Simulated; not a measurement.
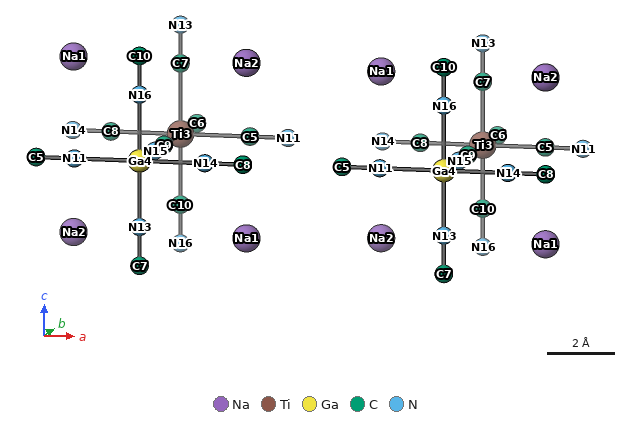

Two geometries of a crystal of Na2TiGaC6N6 (a generated structure, set up in Fm-3m) (coarse preliminary run), drawn at one scale. One is the start of a relaxation, the other its converged end. The picture is a ball-and-stick view of the atoms within 5.0 Å of the atom that moves most (axes of the conventional cell (4 times the calculation's cell)), seen slightly off an axis. Lengths and directions refer to the drawn axes.

These are results of DFT PBE, scalar-relativistic, plane waves, PAW, not measurements. Set-up: plane-wave cutoff 420 eV; k-point mesh 4 × 4 × 4; occupations gaussian; smearing width 0.1 eV; collinear spin; cell and atoms relaxed; force threshold 0.04 eV/Å; at most 70 steps.

### Which geometry has the lower energy?

The left one is the relaxed one. The largest moves relative to the cell, 0.12 Å, are those of C5, C6, C7, C8, C9 and C10. C9 goes along −b. By element the largest moves are C 0.12 Å, N 0.07 Å. Na and Ti and Ga stay in place. The volume changes by +16.6 %, with a = b = c 10.186 → 10.720 Å (+5.2 %). Near-neighbour distances that change, for instance: Ti3–C10 1.938 → 2.156 Å, Ga4–N13 1.985 → 2.022 Å, Ga4–N11 1.985 → 2.022 Å, C10–N16 1.170 → 1.182 Å. The space group stays Fm-3m (No. 225). The energy falls by 127 meV per atom in 4 accepted moves (6 points after the start). The largest force component goes from 1.5 to 0.012 eV/Å. The pressure goes from 12.16 to 0.12 GPa. The SCF was repeated twice at an unchanged geometry on a basis and grid sized afresh for the cell, which shifted the energy by 9.7 meV per atom at most.

Cost: the PBE cell relaxation behind this (16 atoms in its input) took 60 s (wall time) on one thread of AMD EPYC 9R45 (Zen 5), with a peak memory of 0.89 GiB. Launch command: `dft run input.yaml --threads 1 --pin off --max-ram 2560MiB --backend cpu --events-out ev --progress --plain --runs-dir out`. The host was shared, so the time is rough. The program was a development build.
